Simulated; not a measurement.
Run report: LaEuI₂O₂, single-point calculation

System: LaEuI₂O₂ (12 atoms in the cell).
Method: DFT PBEsol+U, scalar-relativistic, plane waves, PAW, Ueff = 7 eV on Eu f.

The run did not end well. It belongs to a series of runs on one base structure; here: search for the state of the open shells. Figures and captions count atoms from 1; the log counts them from 0 in places.

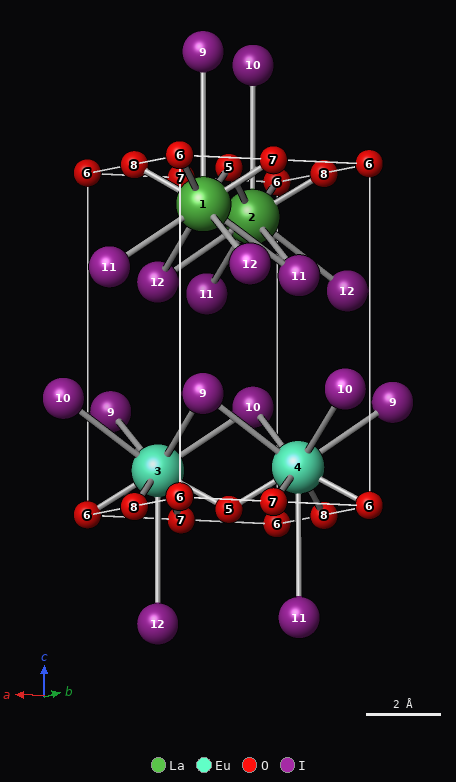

*The structure as given in the input (ball-and-stick view of the cell of the calculation, seen at an oblique angle; bonded neighbours outside the cell are drawn too; atoms are numbered from 1 in the order of the input). An atom can appear more than once, as a periodic image.*

### Input
```yaml
crystal:
  lattice:
    - [4.0317027034, 4.0317027034, 0.0]
    - [4.0317027034, -4.0317027034, 0.0]
    - [0.0, 0.0, -9.2870482243]
  atoms:
    - { symbol: La, position: [0.75258497, 0.7454344527, 0.876591647] }
    - { symbol: La, position: [0.253012439, 0.2496369402, 0.8792585637] }
    - { symbol: Eu, position: [0.7491744636, 0.2451093028, 0.1240074882], spin: 6.0 }
    - { symbol: Eu, position: [0.2519484878, 0.7428923029, 0.1202166975], spin: 6.0 }
    - { symbol: O, position: [0.5015730372, 0.50676743, 0.0031900969] }
    - { symbol: O, position: [-0.0009614034, -0.0056698017, 0.0015594713] }
    - { symbol: O, position: [0.5047335562, -0.004269198, -0.0005305409] }
    - { symbol: O, position: [-0.0043986825, 0.4973038646, -0.0009458921] }
    - { symbol: I, position: [0.7548199004, 0.7460954147, 0.3228332343] }
    - { symbol: I, position: [0.2490025748, 0.2481200659, 0.3223999899] }
    - { symbol: I, position: [0.2482800532, 0.7463684638, 0.6805253377] }
    - { symbol: I, position: [0.751071316, 0.2476972392, 0.6754239318] }
basis:
  ecutwfc: 420
kpoints:
  mp_grid: { grid: [4, 4, 2], shift: [0.0, 0.0, 0.0] }
hamiltonian:
  xc: pbesol
  hubbard: { sites: [{ species: Eu, l: f, u_eff: 7.0 }] }
scf:
  occupations: { method: gaussian, width: 0.02 }
output:
  forces: true
  stress: true
  eigenvalues: true
  populations: true
  hubbard: { sites: [{ species: Eu, l: f }] }
magnetization:
  spin_polarized: true
```

Run as:
```bash
dft run input.yaml --threads 8 --pin off --max-ram 14336MiB --backend cpu --events-out ev --progress --plain --runs-dir out
```

### Log
```
Warning: where an SCF of this run starts from atoms to list the orders of its open shells and the search before its SCF finds no orbital order (open_shell_order_search_failed says so), Eu (sites 2, 3, from 0) starts with 6.32 μB on its 4f shell, in the place of the 6.00 μB that the deck gives it: an open f shell starts with all that it can hold by Hund's first rule; where the search gives an order, the given moment's sign is kept, and its size can only select the number of f electrons. To start from spheres of the given moment, type scf.initial_density.shell_occupations: []
La: projections on atomic orbitals take those of the free atom [Kr 4d10] 4f0 5s2 5p6 5d1 6s2, of charge +0.00 (hamiltonian.pseudopotentials.projection_atoms); the dataset's partial waves leave at most 1.9e-5 of an orbital's norm unspanned inside its sphere
Eu: projections on atomic orbitals take those of the free atom [Kr 4d10] 4f7 5s2 5p6 5d0 6s2, of charge +0.00 (hamiltonian.pseudopotentials.projection_atoms); the dataset's partial waves leave at most 1.0e-3 of an orbital's norm unspanned inside its sphere
O: projections on atomic orbitals take those of the free atom [He] 2s2 2p4, of charge +0.00 (hamiltonian.pseudopotentials.projection_atoms); the dataset's partial waves leave at most 1.9e-8 of an orbital's norm unspanned inside its sphere
I: projections on atomic orbitals take those of the free atom [Kr] 4d10 5s2 5p5, of charge +0.00 (hamiltonian.pseudopotentials.projection_atoms); the dataset's partial waves leave at most 9.4e-6 of an orbital's norm unspanned inside its sphere
Engine: dft, aarch64-unknown-linux-gnu
Pseudopotentials: kind: paw
Pseudopotential: La, paw, valence charge 11, recommended cutoff 420 eV (normal), La.paw
Pseudopotential: Eu, paw, valence charge 17, recommended cutoff 420 eV (normal), Eu.paw
Pseudopotential: O, paw, valence charge 6, recommended cutoff 420 eV (normal), O.paw
Pseudopotential: I, paw, valence charge 17, recommended cutoff 420 eV (normal), I.paw
Functional definition: PBEsol
  exchange = pbesol_x
  correlation = pbesol_c
Crystal: 12 atoms, lattice volume = 301.915 Å³
Basis set: ecut = 420 eV, 5947 PW (Γ), exchange–correlation on 80×80×128 points (8 copies of the dense FFT grid, shifted against one another)
Bands: 98, of which v1, the nominal top of the filled ones, is band 74 counted from 1 (73 counted from 0)
Symmetry: 1 space group operations
Space group: P1 (ITA 1), of the structure as read, at distance tolerance 6.7e-5 Å
Magnetic group: BNS 1.1 (UNI 1), of the structure as read, at distance tolerance 6.7e-5 Å
k-points: 20 of 32 (time reversal used)
Non-local potential: La, projectors of the file, l = 0: 3, l = 1: 2, l = 2: 2, l = 3: 3
Non-local potential: Eu, projectors of the file, l = 0: 3, l = 1: 2, l = 2: 2, l = 3: 3
Non-local potential: O, projectors of the file, l = 0: 2, l = 1: 2, l = 2: 1
Non-local potential: I, projectors of the file, l = 0: 2, l = 1: 2, l = 2: 2, l = 3: 2
PAW form: soft (Blöchl's): semilocal exchange-correlation on the pseudo side does not see the compensation charge
PAW frozen core: La, regenerated for the run's functional, and the local potential with it (the file was generated under x = pbe(κ = 0.804, μ = 0.2195149727645171), c = pbe(β = 0.06672455060314922))
PAW frozen core: Eu, regenerated for the run's functional, and the local potential with it (the file was generated under x = pbe(κ = 0.804, μ = 0.2195149727645171), c = pbe(β = 0.06672455060314922))
PAW frozen core: O, regenerated for the run's functional, and the local potential with it (the file was generated under x = pbe(κ = 0.804, μ = 0.2195149727645171), c = pbe(β = 0.06672455060314922))
PAW frozen core: I, regenerated for the run's functional, and the local potential with it (the file was generated under x = pbe(κ = 0.804, μ = 0.2195149727645171), c = pbe(β = 0.06672455060314922))
PAW one-centre angular grid: La, 590 points (default); XC on 64 Gauss nodes
PAW one-centre angular grid: Eu, 590 points (default); XC on 64 Gauss nodes
PAW one-centre angular grid: O, 110 points (default); XC on 64 Gauss nodes
PAW one-centre angular grid: I, 590 points (default); XC on 64 Gauss nodes
Initial density: superposition of atomic densities (chi_scale 0.1, normalization cell, long waves kept (reshape's long-wave potential 0.93 eV rms))
Initial wavefunctions: pseudopotential atomic-orbital guess
Functional: x = pbesol(κ = 0.804, μ = 0.12345679012345678), c = pbesol(β = 0.046)
SCF iter   1: F=—  HF=-61668.103628 eV  |F-HF|=—  |Δ(HF+E_count)|=         —  Δρ=1.91e-1 (↑1.91e-1 ↓1.89e-1)  dr2=1.34e3  dr2_m=2.52e-1  M=12.006 μB ∫|m|=12.126 μB  β_m=0.30  ethr=3.10e-3  ⟨swp⟩=6.2  Hψ=14663  notcnv=0  defer=197
preconditioner: auto → Kerker (q_TF=auto, 2.423 Å⁻¹)  [metal: Δε(μ)=0.001 eV  Ē_g=9.840 eV  σ=0.020 eV  W_gap=0.04  n_scr=66 (ndim 8)  ℏωp=21.4 eV  f_vac=0.051  D(μ)=69.09/eV (n_scr^D=1326)]
spin=Collinear: Kerker preconditioning applied to the charge; magnetization (m = ρ↑ − ρ↓) channel mixes plain (no charge-response kernel on spin).
SCF iter   2: F=—  HF=-61658.313706 eV  |F-HF|=—  |Δ(HF+E_count)|=    9.79e0  Δρ=5.10e-2 (↑5.10e-2 ↓5.02e-2)  dr2=3.56e1  dr2_m=8.17e-2  M=12.000 μB ∫|m|=12.160 μB  β_m=0.27  ethr=3.10e-3  ⟨swp⟩=13.3  Hψ=20501  notcnv=0  defer=78
preconditioner: auto → Resta (q_TF=auto, 2.423 Å⁻¹)  ε∞=3.4  [insulator: Δε(μ)=2.570 eV  Ē_g=13.826 eV  σ=0.020 eV  W_gap=1.00  n_scr=66 (ndim 8)  ℏωp=21.4 eV  f_vac=0.022  D(μ)=0.00/eV (n_scr^D=0)  ε∞_Penn≈3.4]
spin=Collinear: Resta preconditioning applied to the charge; magnetization (m = ρ↑ − ρ↓) channel mixes plain (no charge-response kernel on spin).
SCF iter   3: F=—  HF=-61650.783373 eV  |F-HF|=—  |Δ(HF+E_count)|=    7.53e0  Δρ=3.71e-2 (↑3.71e-2 ↓3.67e-2)  dr2=1.71e1  dr2_m=4.37e-2  M=12.000 μB ∫|m|=12.188 μB  β_m=0.52  ethr=3.10e-3  ⟨swp⟩=14.0  Hψ=21011  notcnv=0  defer=29
SCF iter   4: F=—  HF=-61644.022823 eV  |F-HF|=—  |Δ(HF+E_count)|=    6.76e0  Δρ=1.44e-2 (↑1.43e-2 ↓1.44e-2)  dr2=4.23e0  dr2_m=3.77e-3  M=12.000 μB ∫|m|=12.274 μB  β_m=0.52  ethr=3.10e-3  ⟨swp⟩=12.9  Hψ=17984  notcnv=0  defer=38
SCF iter   5: F=—  HF=-61643.305749 eV  |F-HF|=—  |Δ(HF+E_count)|=   7.17e-1  Δρ=9.46e-3 (↑9.45e-3 ↓9.46e-3)  dr2=2.70e0  dr2_m=9.18e-4  M=12.000 μB ∫|m|=12.295 μB  β_m=0.73  ethr=2.86e-3  ⟨swp⟩=7.1  Hψ=7165  notcnv=0  defer=65
SCF iter   6: F=—  HF=-61642.747061 eV  |F-HF|=—  |Δ(HF+E_count)|=   5.59e-1  Δρ=6.48e-3 (↑6.48e-3 ↓6.45e-3)  dr2=1.17e0  dr2_m=1.75e-4  M=12.000 μB ∫|m|=12.291 μB  β_m=0.79  ethr=1.83e-3  ⟨swp⟩=10.8  Hψ=11349  notcnv=0  defer=105
SCF iter   7: F=—  HF=-61642.542543 eV  |F-HF|=—  |Δ(HF+E_count)|=   2.05e-1  Δρ=4.41e-3 (↑4.40e-3 ↓4.41e-3)  dr2=6.66e-1  dr2_m=3.51e-6  M=12.000 μB ∫|m|=12.297 μB  β_m=0.82  ethr=7.94e-4  ⟨swp⟩=9.2  Hψ=10247  notcnv=0  defer=131
SCF iter   8: F=—  HF=-61642.402981 eV  |F-HF|=—  |Δ(HF+E_count)|=   1.40e-1  Δρ=2.83e-3 (↑2.83e-3 ↓2.83e-3)  dr2=2.85e-1  dr2_m=2.91e-5  M=12.000 μB ∫|m|=12.298 μB  β_m=0.84  ethr=4.50e-4  ⟨swp⟩=10.9  Hψ=12726  notcnv=0  defer=125
```

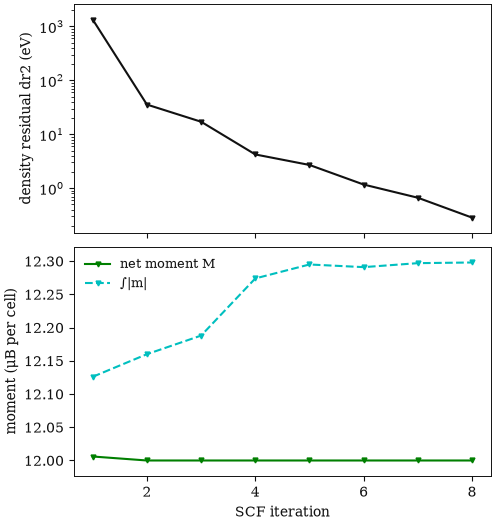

*Convergence of the self-consistent field: density residual dr2 and magnetic moment against the SCF iteration.*

The run ended after 8 iterations. The net moment stays at 12.0 μB per cell.

```
Error: SIGTERM received: cancelled by the caller after 8 completed SCF iterations
```

### Outcome

| quantity | value |
| --- | --- |
| outcome | stopped at the time limit |
| hardware | 8 threads of Arm Neoverse V2, 24 GiB of memory available, shared host |
| wall time | 40 s (CPU time 4.9 min) |
| peak memory | 2.1 GiB |

### Diagnosis

The run was cut off by its time limit, so the output is incomplete. The electronic state found may not be the lowest one.
